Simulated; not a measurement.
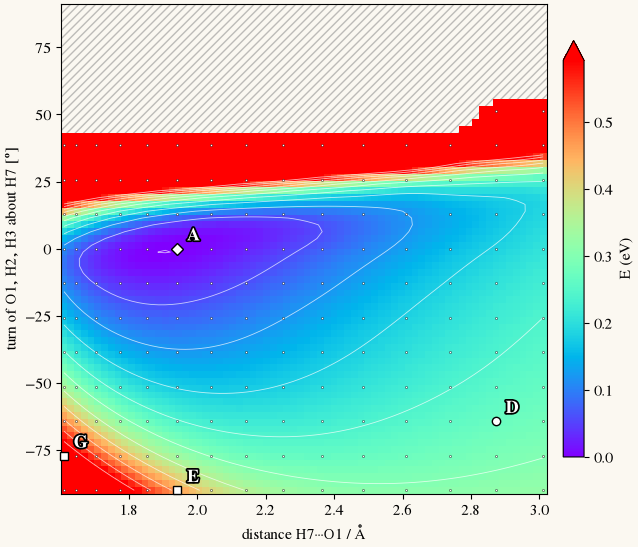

The pair H₂O···CH₂O₂. 
- The turn is about an axis along (−0.64, −0.59, 0.49) in the frame of the relaxed pair, normal to the line between the partners.
- First axis: distance H7···O1. Second axis: turn of O1, H2, H3 about H7.
- Grid: 15 × 15 points. At 58 points there is no value (left out of the scan, as a rule where atoms come close).
- Points are written as (first, second).
- All energies are given in eV relative to the lowest grid point.
- Theory: RHF/def2-SVPD.

The picture shows a smooth colour map with a few white contour lines, dots at the grid points, one colour for all values above the top of the scale, hatched blanks where no value was computed, lettered points. Between grid points the surface is interpolated.

Is D the lowest point of the computed grid?

No. D lies 0.27 eV above the lowest grid point, which is at (1.942 Å, 0.0°).

What kind of point is each of A, D: minimum, saddle, maximum or slope?

A: minimum; D: on a slope. (In these two coordinates alone; a stationary point may lie a little off the grid point.)

Rank the lettered points by energy, lowest first.

A (0.00 eV), D (0.27 eV), E (0.47 eV), G (0.70 eV).

Timing: the run behind this (8 atoms in its input) took 3.2 min of wall time on one thread of Intel Xeon 6975P-C (Granite Rapids). The command was `dft run input.yaml --threads 1 --pin off --max-ram 2560MiB --backend cpu --events-out ev --progress --plain --runs-dir out`. The host was shared, and the program was a development build.
